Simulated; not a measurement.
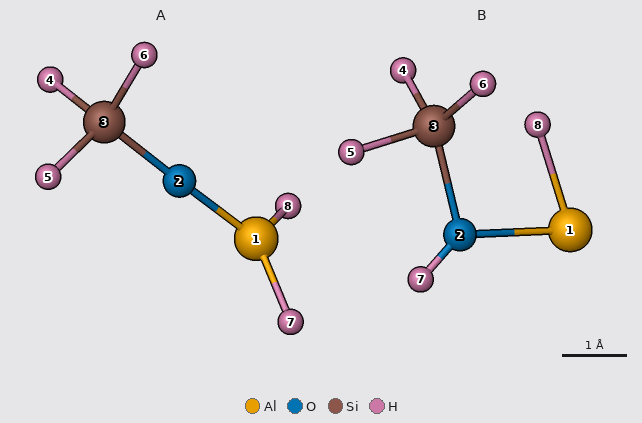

The two relaxed end points of a path for AlSiH$_{5}$O. A ball-and-stick model, seen from a free direction.

All numbers below come from RKS BLYP-D4/def2-SVP.

Run with 9 movable images; climbing image; force threshold 0.05 eV/Å; iteration limit 60.

Start:
```xyz
8

Al    0.5747    0.0854   -0.3403
O     0.1365   -0.2022    1.2911
Si   -0.3597   -0.5010    2.8528
H    -1.5638   -1.4001    2.8598
H     0.7393   -1.1677    3.6295
H    -0.7162    0.7904    3.5316
H     2.1080    0.3486   -0.6594
H    -0.5750    0.0660   -1.4358
```

End:
```xyz
8

Al   -0.0295    0.3102   -0.8107
O     0.9842   -0.2280    0.8191
Si   -0.2419   -0.3662    2.1309
H    -1.1526   -1.5569    2.1119
H     0.8161   -0.7672    3.1636
H    -0.7971    0.9034    2.7029
H     1.9203   -0.4153    1.0367
H    -1.1557    0.1394    0.5749
```

### What barrier does the band find between them, and by what path?

The highest point, image 6, lies 68.3 kcal/mol above the start and 20.0 kcal/mol above the end; the end is at +48.2 kcal/mol relative to the start. A hydrogen atom shifts from one atom to another. Breaking: Al1–H7 (1.59 → 1.76 at the top → 2.78 Å). Forming: O2–H7 (2.83 → 1.29 at the top → 0.98 Å). The band converged in 32 iterations, with a climbing image at the top. At the top, the vibrational analysis gives one imaginary mode (1340i cm⁻¹), as a transition state must have.

Energies of the converged images:

| image | path (Å) | E (kcal/mol) |
| --- | --- | --- |
| 0 | 0.00 | 0.0 |
| 1 | 0.64 | 0.0 |
| 2 | 1.29 | 0.0 |
| 3 | 1.93 | 0.0 |
| 4 | 2.58 | 4.3 |
| 5 | 3.22 | 33.1 |
| 6 | 3.87 | 68.3 |
| 7 | 4.78 | 52.8 |
| 8 | 5.69 | 51.5 |
| 9 | 6.60 | 50.0 |
| 10 | 7.51 | 48.2 |

The geometry at the top of the path:

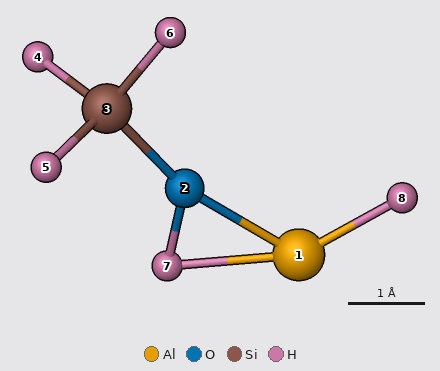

Cost: 8.8 min on 1 thread of Arm Neoverse V1, on a shared host, peak memory 0.15 GiB.
